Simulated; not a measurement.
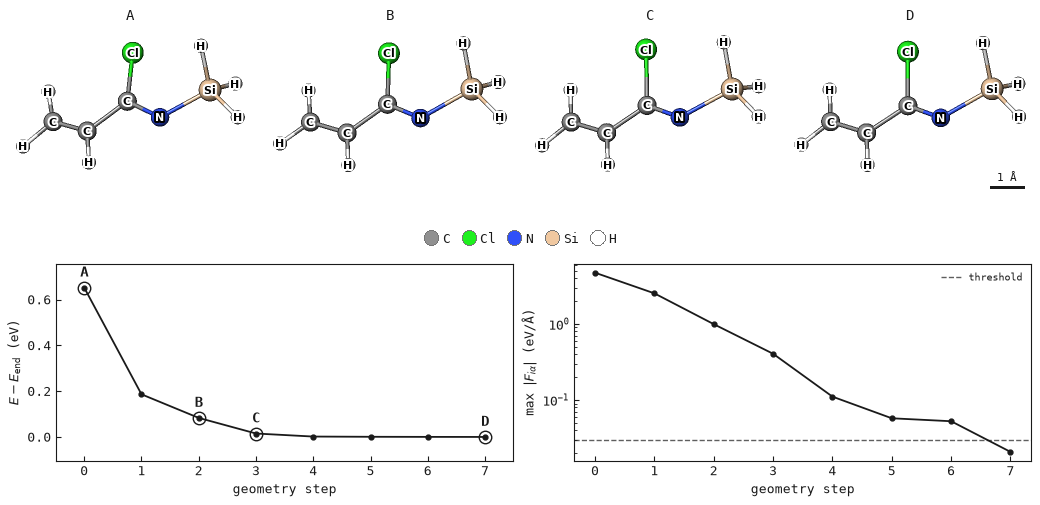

Frames of a relaxation of C3H6ClNSi (coarse preliminary run), marked on the history of the run. A ball-and-stick model, seen at a tilt.

The start comes from a force field.

Level of theory: RKS PBE-D4/def2-SVP. Settings: force threshold 0.03 eV/Å; at most 200 steps.

Question: What happens along the run?

Answer: The energy falls by 0.652 eV in 7 geometry steps. The largest force component goes from 4.7 to 0.021 eV/Å. The largest move after the best rigid fit is that of the Cl atom, 0.15 Å. By element the largest moves are Cl 0.15 Å, C 0.14 Å, H 0.10 Å, Si 0.07 Å, N 0.03 Å. Near-neighbour distances that change, for instance: C–Cl 1.679 → 1.838 Å, Cl–Si 3.185 → 3.334 Å, C–N 1.331 → 1.261 Å, C–C 1.278 → 1.347 Å. Bond angles that change, for instance: C–C–N 115.0° → 124.1°, C–C–Cl 122.4° → 114.1°, C–C–H 126.8° → 121.3°. From step 0 to 2: an H atom moves most (0.13 Å), energy −0.569 eV. From step 2 to 3: the Cl atom moves most (0.20 Å), energy −0.068 eV. From step 3 to 7: the Cl atom moves most (0.14 Å), energy −0.015 eV.

```json
{"step": "0", "E − E(0), eV": "0.0000", "largest force component, eV/Å": "4.7230"}
{"step": "1", "E − E(0), eV": "-0.4659", "largest force component, eV/Å": "2.5286"}
{"step": "2", "E − E(0), eV": "-0.5690", "largest force component, eV/Å": "0.9952"}
{"step": "3", "E − E(0), eV": "-0.6371", "largest force component, eV/Å": "0.4062"}
{"step": "4", "E − E(0), eV": "-0.6504", "largest force component, eV/Å": "0.1110"}
{"step": "5", "E − E(0), eV": "-0.6514", "largest force component, eV/Å": "0.0576"}
{"step": "6", "E − E(0), eV": "-0.6518", "largest force component, eV/Å": "0.0527"}
{"step": "7", "E − E(0), eV": "-0.6521", "largest force component, eV/Å": "0.0208"}
```

The run behind this (12 atoms in its input) took 14 s on 4 threads of Arm Neoverse V1. Launch command: `dft run in.yaml --threads 4 --pin off --events-out ev --progress --plain --max-ram 10444MiB`. The host was shared with other jobs. The program was a development build.
